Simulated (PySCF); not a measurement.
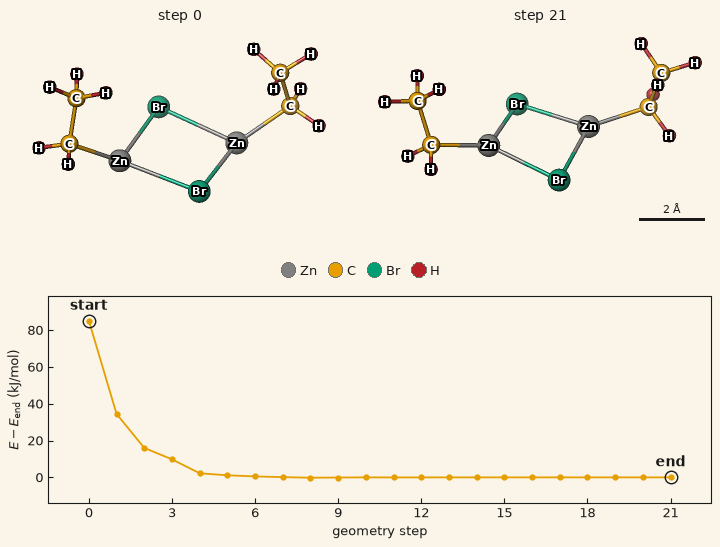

First and last geometry of a relaxation of C4H10Br2Zn2, with the history of the run. The picture is a ball-and-stick view, seen at a tilt.

The start comes from GFN2-xTB. Its atoms were then displaced at random by about 0.03 Å.

The calculation used PySCF, PBE0-D3(BJ)/def2-SVP geometry optimisation, gas phase. 

Question: Read the history and describe the run.

Answer: It converged. An H atom moves most after the best rigid fit: 0.91 Å. By element the largest moves are H 0.91 Å, Zn 0.70 Å, C 0.67 Å, Br 0.46 Å. Near-neighbour distances that change, for instance: Br–Zn 2.704 → 2.467 Å, Br–Zn 2.678 → 2.474 Å, Br–Zn 2.685 → 2.501 Å, Br–Zn 2.562 → 2.480 Å. Among the angles between lasting bonds that change: C–Zn–Br 121.3° → 136.5°, Zn–Br–Zn 95.0° → 84.6°, Br–Zn–Br 85.7° → 93.9°. The energy falls by 85.0 kJ/mol in 21 geometry steps. Cost: 11 min on 2 threads of AMD EPYC 7R43 64-Core Processor, with other jobs on the host.

```
step  E − E(0), kJ/mol
   0              0.00
   1            -50.58
   2            -69.04
   3            -75.22
   4            -82.79
   5            -83.89
   6            -84.50
   7            -84.88
   8            -85.21
   9            -85.10
  10            -85.01
  11            -85.06
  12            -85.04
  13            -85.03
  14            -85.02
  15            -85.02
  16            -85.02
  17            -85.02
  18            -85.02
  19            -85.02
  20            -85.02
  21            -85.02
```
